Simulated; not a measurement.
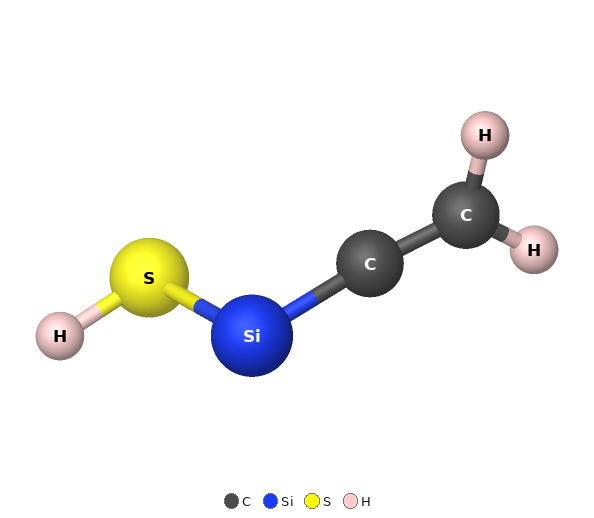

Charge −1, singlet. Computed geometry: PBE-D4/def2-SVPD optimisation. No frequency run is at hand to confirm it as a minimum. Level of theory: RKS PBE-D4/def2-SVPD.

Computed properties:

The species is C₂H₃SSi⁻.
- dispersion correction: −18.8 kJ/mol

Cost: the run behind this (7 atoms in its input) took 31 s (wall time) on 2 threads of Arm Neoverse V1. The host was shared, and the program was a development build.
